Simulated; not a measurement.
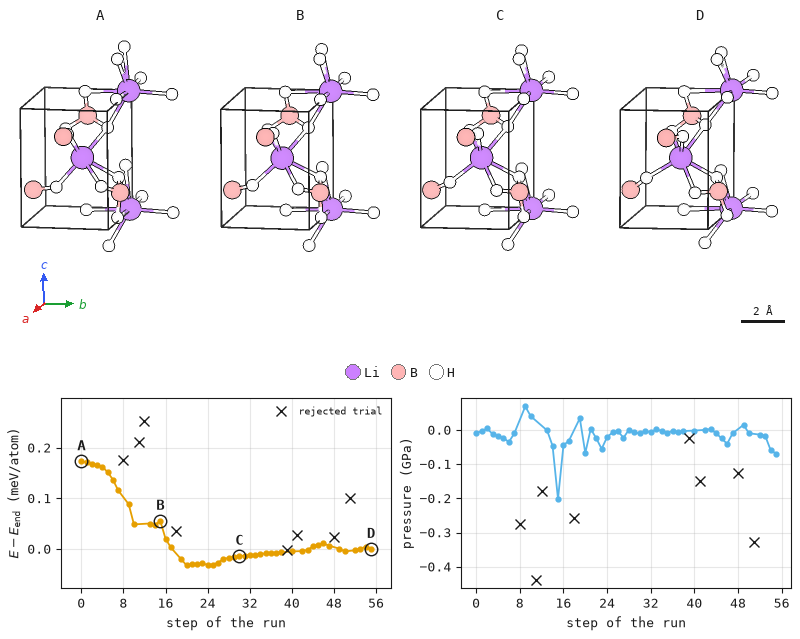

Frames of a relaxation of solid LiBH$_{4}$ (a generated structure, set up in P1), marked on the history of the run. The picture is a ball-and-stick view of the cell of the calculation, seen slightly off an axis.

Level of theory: DFT PBE, scalar-relativistic, plane waves, PAW.

Input
```yaml
crystal:
  lattice:
    - [4.2453288, 0.0, 0.0]
    - [0.0561919, 4.2553907, 0.0]
    - [0.2136305, 0.2247674, 5.7839942]
  atoms:
    - { symbol: Li, position: [0.02411, 0.976037, 0.999655] }
    - { symbol: Li, position: [0.44414, 0.553164, 0.499604] }
    - { symbol: B, position: [0.994612, 0.491995, 0.77337] }
    - { symbol: B, position: [0.510566, 0.002945, 0.22671] }
    - { symbol: H, position: [0.03098, 0.474965, 0.982739] }
    - { symbol: H, position: [0.722298, 0.844745, 0.313139] }
    - { symbol: H, position: [0.088313, 0.747249, 0.694699] }
    - { symbol: H, position: [0.550464, 0.279318, 0.262867] }
    - { symbol: H, position: [0.714627, 0.462662, 0.741997] }
    - { symbol: H, position: [0.253573, 0.91461, 0.306361] }
    - { symbol: H, position: [0.14376, 0.278539, 0.682241] }
    - { symbol: H, position: [0.522558, 0.973771, 0.016618] }
basis:
  ecutwfc: 420
kpoints:
  mp_grid: { grid: [6, 6, 4] }
hamiltonian:
  xc: pbe
scf:
  occupations: { method: fixed }
output:
  forces: true
  stress: true
  eigenvalues: true
relax:
  adjacent_minimum: "off"
  f_tol: 0.001
  max_steps: 60
  cell: { stress_tol: 0.01 }
```

Run as
```bash
dft run input.yaml --threads 4 --pin off --max-ram 8192MiB --backend cpu --events-out ev --progress --plain --runs-dir out
```

What happens along the run?

The run was cut off at its time limit before the relaxation converged, so the last structure is only a point on the way. After 47 accepted moves (55 points after the start) the energy has fallen by 0.2 meV per atom. Largest force component: 0.003 eV/Å at the start, 0.018 eV/Å at the end. The pressure goes from −0.01 to −0.07 GPa. The line search rejected the trial steps at points 8, 11, 12, 18, 39, 41, 48, 51 of the run. The atom that moves furthest relative to the cell is H9 (0.75 Å roughly along +b). Largest moves by element: H 0.75 Å, B 0.14 Å, Li 0.11 Å. The drawn cell changes as follows: a unchanged at 4.245 Å, b 4.256 → 4.293 Å (+0.9 %), c 5.792 → 5.760 Å (−0.6 %), α 87.7° → 86.6°, β 87.9° → 89.2°, γ 89.2° → 91.3°; the volume changes by +0.3 %. Among the contacts that change: Li1–H5 2.138 → 2.310 Å, Li1–H6 2.240 → 2.106 Å, Li1–H5 (another image) 2.122 → 1.990 Å, Li2–H11 1.988 → 2.064 Å. Among the angles between lasting bonds that change: Li2–H9–B3 136.1° → 126.5°, H6–Li2–H9 98.1° → 93.1°, Li2–H8–B4 136.5° → 140.8°. The space group stays P1 (No. 1). From step 0 to 15: H8 moves most (0.31 Å), volume −0.3 %, energy −0.1 meV per atom. From step 15 to 30: H9 moves most (0.24 Å), volume +0.2 %, energy −0.1 meV per atom. From step 30 to 55: H9 moves most (0.34 Å), volume +0.4 %, energy +0.0 meV per atom.

Timing: the PBE cell relaxation behind this (12 atoms in its input) was stopped at its time limit after 4.5 min of wall time on 4 threads of Arm Neoverse V1, with a peak memory of 0.48 GiB. The host was shared with other jobs. The program was a development build.
